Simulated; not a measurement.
```xyz
10

C    -0.6031    0.0626    1.7816
Mo    0.6641   -0.0675   -1.0082
O    -0.1950   -0.4807    0.5576
O     1.9296   -1.1322   -1.2395
O    -0.5248   -0.1461   -2.4439
S     1.4304    1.9003   -0.8178
H    -0.1624   -0.5184    2.6071
H    -1.7010    0.0103    1.8567
H    -0.2851    1.1154    1.8653
H    -0.4696   -0.7949   -3.1561
```

Geometry: PBE0-D4/def2-SVP; core potentials replace the inner electrons of Mo.

Level of theory: isolated molecule in a Gaussian basis; Kohn-Sham density functional theory, functional PBE0.

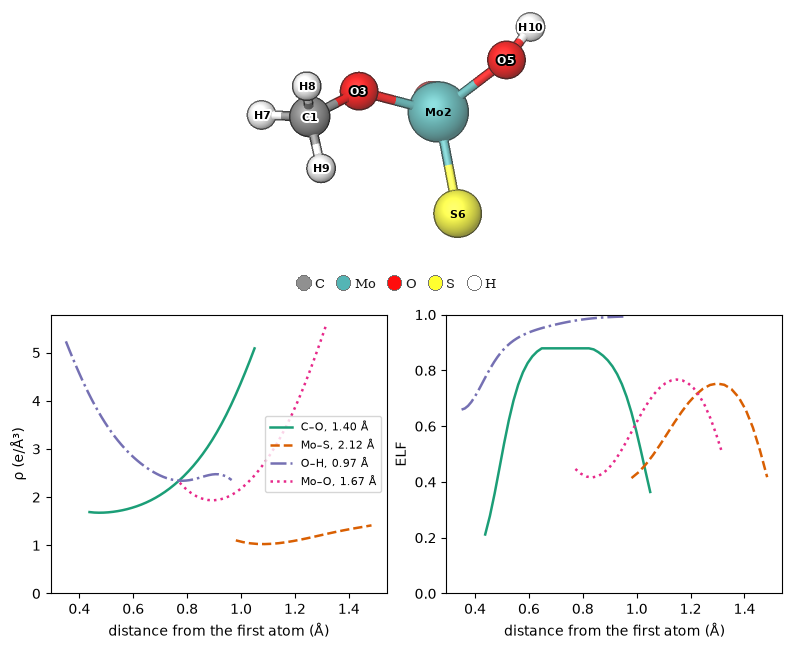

CH4MoO3S. Electron density and ELF along straight lines between neighbouring atoms. The curves leave out the atomic cores. The structure is drawn too.

> Compare the contacts.

C–O (1.40 Å): the density is about 2 e/Å³ at the midpoint, with its minimum of 1.7 e/Å³ about 0.5 Å from C; the ELF peaks at about 0.90 between the atoms: a shared but strongly polarised pair.
Mo–S (2.12 Å): ρ is about 1 e/Å³ halfway; the ELF peaks at about 0.75 in the valence shell of S, 0.8 Å from its nucleus, and is about 0.50 at the midpoint.
O–H (0.97 Å): the density is about 3.7 e/Å³ at the midpoint; the ELF climbs to about 1 towards the hydrogen, as it does in any bond to H: a covalent bond by its length.
Mo–O (1.67 Å): ρ at the midpoint is about 2 e/Å³; the ELF peaks at about 0.75 in the valence shell of O, 0.5 Å from its nucleus, and drops to about 0.40 between the two atoms.

The run behind this (10 atoms in its input) took 4.5 s on 2 threads of Intel Xeon 6975P-C (Granite Rapids). Command: `dft run input.yaml --threads 2 --pin off --max-ram 5220MiB --events-out events.jsonl --progress --plain --runs-dir runs`. The host was shared, and the program was a development build.
